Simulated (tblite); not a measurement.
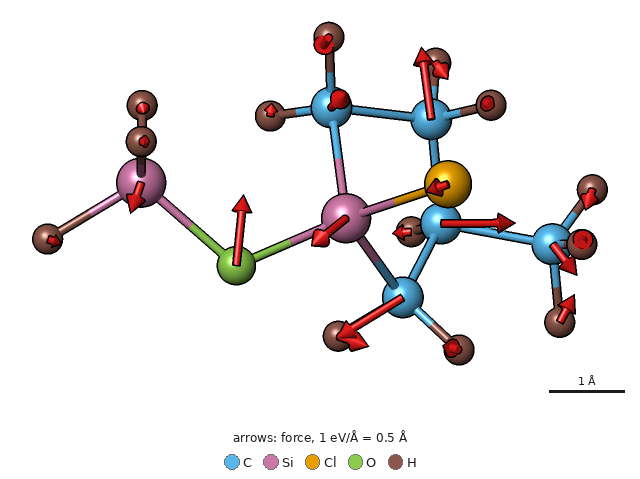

Starting geometry of C₅H₁₃ClOSi₂ with the computed forces as red arrows. Style: ball-and-stick. Shown at a tilt.

Computed with GFN2-xTB geometry optimisation, gas phase (tblite 0.8.0). 

Is this structure relaxed? If not, where do the atoms go?

Answer. It isn't relaxed: the largest force vector, on a C atom, is 2.12 eV/Å. The final displacements have little in common with the starting forces (cosine between the two patterns 0.18). An H atom moves most after the best rigid fit: 1.47 Å. Largest moves by element: H 1.47 Å, O 1.15 Å, Cl 1.11 Å, C 0.84 Å, Si 0.68 Å. Some distances before and after: Si–Si 2.863 → 3.187 Å, O–Si 1.690 → 1.617 Å, Cl–Si 2.067 → 2.020 Å, C–C 1.497 → 1.536 Å. Bond angles that change, for instance: Si–O–Si 115.5° → 158.2°, O–Si–H 113.8° → 103.8°, Si–C–H 105.0° → 114.8°. Among other motions, torsion angles change about O–Si by about 120°, O–Si by about 110°, C–C by about 45°. Over 134 geometry steps the energy falls by 27.0 kcal/mol.

Time and hardware: the GFN2-xTB geometry optimisation behind this (22 atoms in its input) took 2.8 s on one thread of Arm Neoverse N1, with a peak memory of 0.18 GiB. The host was shared with other jobs.
